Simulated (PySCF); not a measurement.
## Atomic calculation, with input and output: Nb²⁺

- system: Nb²⁺, configuration 1s2 2s2 2p6 3s2 3p6 3d10 4s2 4p6 4d2 5s1, multiplicity 4.
- method: unrestricted PBEsol, aug-cc-pwCVTZ-PP with ECP28, scalar-relativistic core potential (PySCF)

### Key numbers

| quantity | value |
| --- | --- |
| outcome | converged |
| total energy (valence electrons, under a core potential) | −55.643955 hartree |
| ⟨S²⟩ | 3.751 |
| ⟨L²⟩ | 12.01 |
| SCF iterations | 5 |
| hardware | 1 CPU thread, shared host |
| CPU time | 1.4 s (integrals apart) |

### Remarks

The driver held the occupations shell by shell, and empty d levels lie below the filled 5s. The script shown fixes the counts by irreducible representation only, so by itself it can fall to another configuration. This is not the ground configuration of the species.

### Input
```python
from pyscf import gto, scf, dft, mp, cc
mol = gto.M(atom="Nb 0 0 0", charge=2, spin=3, symmetry="D2h",
            basis="aug-cc-pwCVTZ-PP",
            ecp="aug-cc-pwCVTZ-PP")
mf = dft.UKS(mol, xc="PBEsol")
mf.irrep_nelec = {'Ag': (3, 1), 'B1g': (1, 0), 'B1u': (1, 1), 'B2u': (1, 1), 'B3u': (1, 1)}
mf.kernel()
```

The script is an equivalent of what the driver set up; the driver started from orbitals of its own, so the log can be shorter than this script's would be, and it computed the properties (radii, ⟨L²⟩, response) afterwards. It held the occupations shell by shell, which the script's counts by irreducible representation don't always enforce.

### Output (extracts)
```
damping factor = 0
level_shift factor = 0
DIIS = <class 'pyscf.scf.diis.CDIIS'>
diis_start_cycle = 1
diis_space = 10
diis_damp = 0
SCF conv_tol = 1e-09
SCF conv_tol_grad = None
number electrons alpha = 7  beta = 4
XC functionals = PBEsol
    J. P. Perdew, A. Ruzsinszky, G. I. Csonka, O. A. Vydrov, G. E. Scuseria, L. A. Constantin, X. Zhou, and K. Burke.,  Phys. Rev. Lett. 100, 136406 (2008)
    J. P. Perdew, A. Ruzsinszky, G. I. Csonka, O. A. Vydrov, G. E. Scuseria, L. A. Constantin, X. Zhou, and K. Burke.,  Phys. Rev. Lett. 100, 136406 (2008)
cycle= 1 E= -55.6439439237348  delta_E= -0.00408  |g|= 0.00508  |ddm|= 0.238
cycle= 2 E= -55.643954665298  delta_E= -1.07e-05  |g|= 0.000487  |ddm|= 0.0171
cycle= 3 E= -55.6439547660675  delta_E= -1.01e-07  |g|= 0.000215  |ddm|= 0.00133
cycle= 4 E= -55.6439547808112  delta_E= -1.47e-08  |g|= 1.58e-05  |ddm|= 0.000332
cycle= 5 E= -55.6439547809191  delta_E= -1.08e-10  |g|= 1.06e-06  |ddm|= 2.94e-05
converged SCF energy = -55.6439547809191  <S^2> = 3.7506641  2S+1 = 4.000332
```

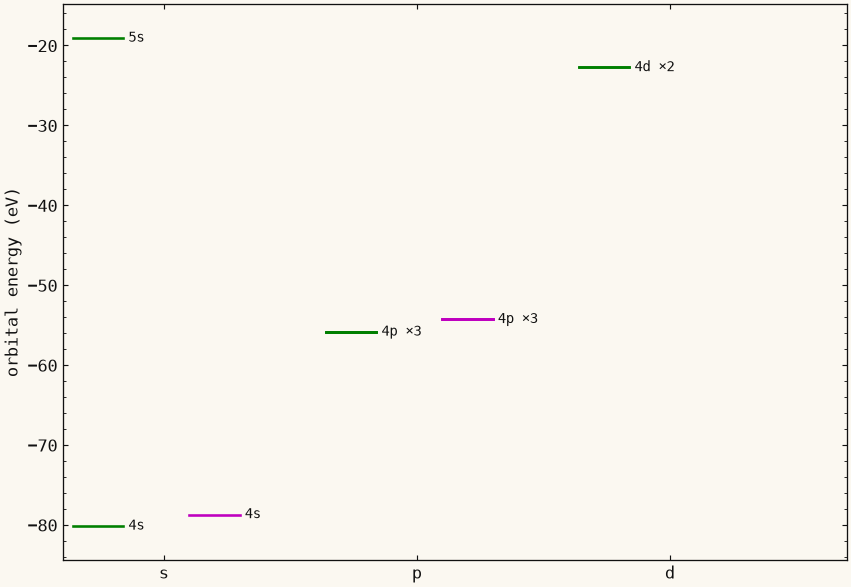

*Orbital energies of the mean field, from the top down to −80.2 eV, by angular momentum, α spin at the left of each column and β at the right; ×n counts the orbitals under one label. Empty levels that the record names by l alone aren't drawn.*

The highest filled orbital is 5s α at −19.1 eV, the lowest empty one d α at −22.2 eV.
